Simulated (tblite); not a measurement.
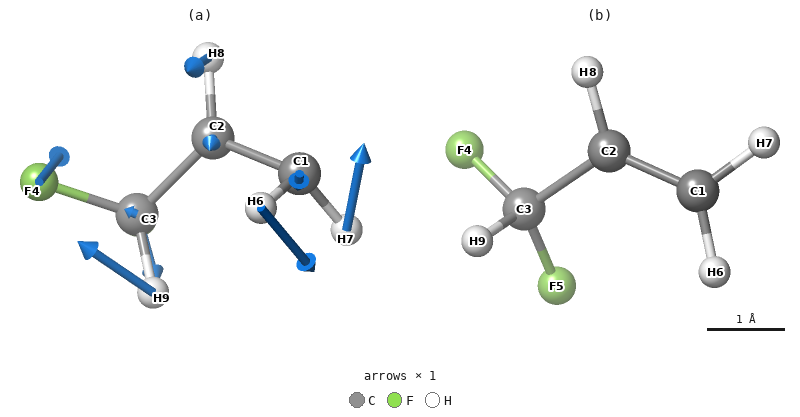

The structure of C$_{3}$H$_{4}$F$_{2}$ (charge +1, multiplicity 2) before (left) and after (right) a relaxation, at one scale. The blue arrows give the displacements, at their true length.

The picture is a ball-and-stick view, seen at a tilt.

Level of theory: GFN2-xTB geometry optimisation, gas phase in tblite 0.8.0. 

What changed between the two?

Answer. The atom that moves furthest after the best rigid fit is H6 (1.56 Å). By element the largest moves are H 1.56 Å, F 1.19 Å, C 0.37 Å. Among the contacts that change: C1–C2 1.509 → 1.321 Å, C3–F5 1.401 → 1.323 Å, C3–F4 1.392 → 1.320 Å, C1–H6 1.124 → 1.088 Å. Among the angles between lasting bonds that change: C2–C1–H6 104.4° → 125.7°, C3–C2–H8 123.0° → 111.1°, C2–C1–H7 109.9° → 121.0°. Among other motions, groups turn about C2–C3 by about 85°. Over 70 geometry steps the energy falls by 248.2 kJ/mol.
